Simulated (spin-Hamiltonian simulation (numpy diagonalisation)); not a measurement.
# EPR spectrum of Cr⁵⁺

The curve is the simulated first-derivative EPR signal of Cr⁵⁺ in a powder at 9.3 GHz. The parameters are chosen ones, not those of a real sample.

Parameters: spin S = 1/2; g⊥ = 1.9831 and g∥ = 1.9611; A⊥(⁵³Cr) = 47.5 MHz and A∥(⁵³Cr) = 88.6 MHz for the 9.5 % of Cr atoms that are ⁵³Cr; line width 1.5 mT from peak to peak.

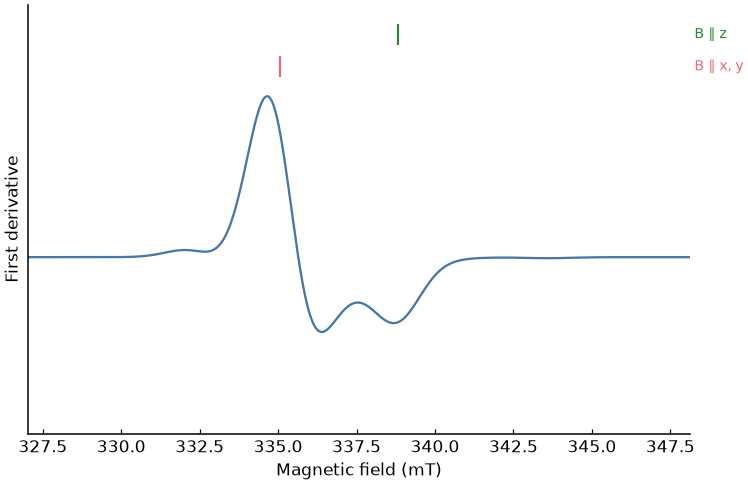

The marks above the curve show where single crystallites absorb with the field along the named axis, hyperfine splitting left out. The main signal is spread out because g depends on direction. It starts near 335.1 mT, where crystallites with the axis of largest g (1.9831) along the field absorb, and ends near 338.8 mT (g = 1.9611). Only 9.5 % of Cr atoms are ⁵³Cr, so its hyperfine splitting of 1.7 to 3.2 mT hardly shows.
